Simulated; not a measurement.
# Run report: Ga$_{3}$N, single-point calculation

Ga$_{3}$N (Pm-3m, 4 atoms in the cell), set up with DFT, PBE, plane waves, PAW.

The structure was made by swapping elements on the sites of another compound; it need not be a known phase.

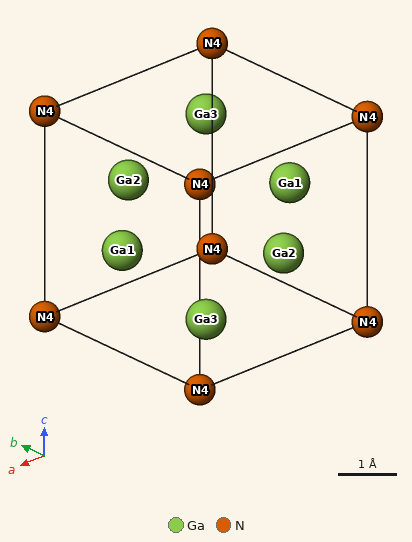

*The input geometry (ball-and-stick view of the cell of the calculation, seen at an oblique angle; atoms are numbered from 1 in the order of the input).*

### Input
```yaml
crystal:
  lattice:
    - [3.9419581952, 0.0, 0.0]
    - [0.0, 3.9419581952, 0.0]
    - [0.0, 0.0, 3.9419581952]
  atoms:
    - { symbol: Ga, position: [0.0, 0.5, 0.5] }
    - { symbol: Ga, position: [0.5, 0.0, 0.5] }
    - { symbol: Ga, position: [0.5, 0.5, 0.0] }
    - { symbol: "N", position: [0.0, 0.0, 0.0] }
basis:
  ecutwfc: 420
kpoints:
  mp_grid: { grid: [12, 12, 12] }
hamiltonian:
  xc: pbe
scf:
  occupations: { method: gaussian, width: 0.1 }
  convergence: { dr2_threshold: 0.0 }
  max_iter: 80
output:
  forces: true
  eigenvalues: true
  stress: true
```

Run on 1 thread of Intel Xeon (Sapphire Rapids), 176 GiB of memory available, shared host.

Launch command:
```bash
dft run input.yaml --threads 1 --pin off --max-ram 2560MiB --backend cpu --events-out ev --progress --plain --runs-dir out
```

### The program's output
```
Error: invalid value for `scf.convergence.dr2_threshold`: must be finite and > 0; got 0 eV
```

### What the run reported

- outcome: refused by the program
- space group (tolerance 0.01 Å): Pm-3m (221)

### What went wrong

The input was spoiled on purpose: a threshold that can't be met (`scf.convergence.dr2_threshold`). The program refused the input: “invalid value for `scf.convergence.dr2_threshold`: must be finite and > 0; got 0 eV”

Time and hardware: the run behind this (4 atoms in its input) lasted 0.03 s of wall time on one thread of Intel Xeon Platinum 8488C (Sapphire Rapids). The machine was shared, and the program was a development build.
